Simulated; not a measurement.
## Electronic structure of CH3BF2 in real space

Input

```
crystal:
  periodic: [false, false, false]
  atoms:
    - {symbol: B, position_ang: [0.498562, -0.426397, 0.548652]}
    - {symbol: F, position_ang: [1.483919, -1.200604, 0.123634]}
    - {symbol: C, position_ang: [-0.397402, 0.374166, -0.438308]}
    - {symbol: H, position_ang: [0.180360, 0.763452, -1.278642]}
    - {symbol: F, position_ang: [0.312347, -0.397880, 1.857830]}
    - {symbol: H, position_ang: [-1.147462, -0.302522, -0.863486]}
    - {symbol: H, position_ang: [-0.930424, 1.189784, 0.050219]}
basis:
  gaussian: {orbitals: def2-TZVPP}
hamiltonian: {xc: pbe0, dispersion: d4}
output: {orbitals: {seedname: orbitals}}
```

Command:

```sh
dft run in.yaml --threads 2 --pin off --events-out ev --progress --plain --max-ram 4352MiB
```

The reactant side of a reaction path; geometry: PBE0-D4/def2-TZVP.

All numbers below come from an electronic-structure code, RKS PBE0-D4/def2-TZVPP.

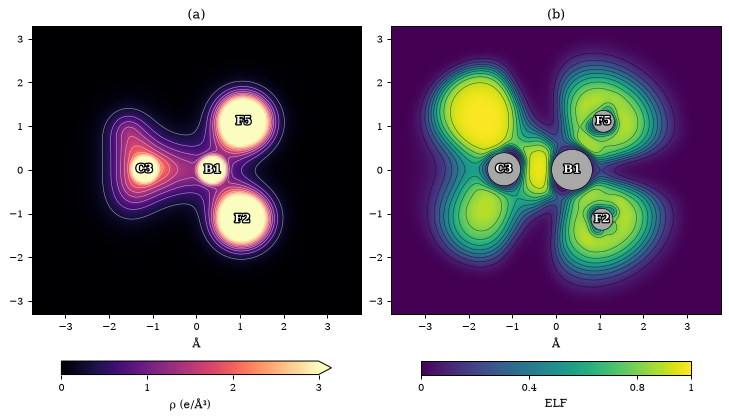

Figure 1. (a) total electron density; (b) electron localisation function on the plane of atoms F2, B1 and F5. Grey discs cover the atomic cores in the ELF map.

Q: Describe what can be read from this map.

A:
- Atoms in the plane: B, F and C.
- B–F (1.32 Å): ρ at the midpoint is about 2.3 e/Å³; the ELF peaks at about 0.85 between the atoms, as expected for a shared but strongly polarised pair.
- C–B (1.55 Å): the density is about 1.5 e/Å³ at the midpoint; the ELF peaks at about 1 between the atoms (a shared electron pair).
- The ELF also peaks beside F2 and F5, away from the bonds: lone-pair regions.

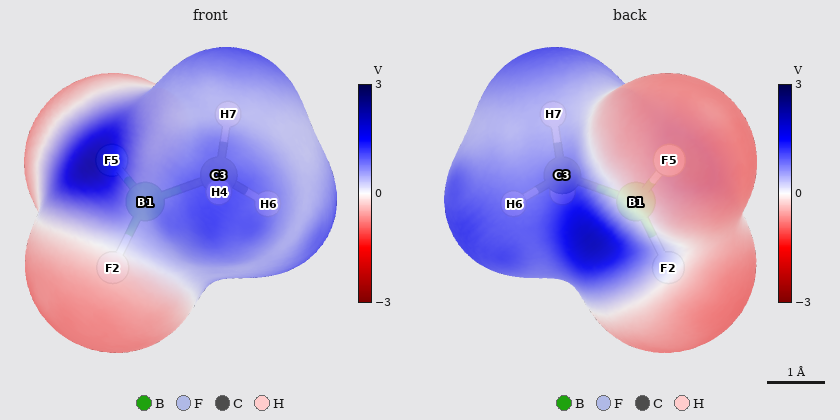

Figure 2. The molecular electrostatic potential painted on the density surface at 0.002 e/bohr³, seen from the front and from behind; red is negative and blue positive.

Q: Which sites attract a positive test charge, and which a negative one?

A: A positive charge is drawn to the negative regions and a negative charge to the positive ones. The most negative region (about −0.8 V, or −18 kcal/mol for a unit charge) lies over F2 and F5, the most positive (about +2.0 V, or +46 kcal/mol for a unit charge) over B1.

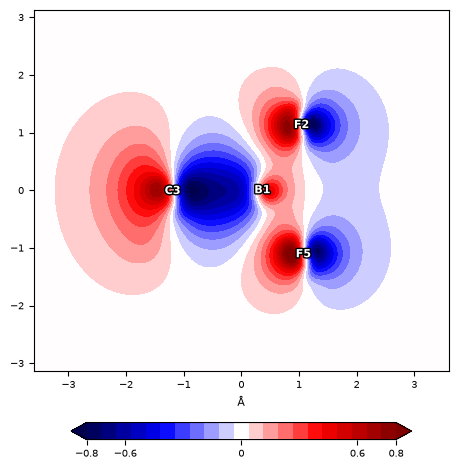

Figure 3. The HOMO on the plane of atoms C3, B1 and F5 (values in Å⁻³ᐟ²; the overall sign is arbitrary).

Q: Describe this orbital and give its energy.

A: By Hirshfeld shares it lies mainly on C3 (about 40 %), B1 (about 20 %), F5 (about 15 %) and F2 (about 15 %). Its energy is −10.26 eV.

Cost: the PBE0-D4/def2-TZVPP run behind this (7 atoms in its input) took 1.8 s of wall time on 2 threads of Arm Neoverse V1. The host was shared, and the program was a development build.
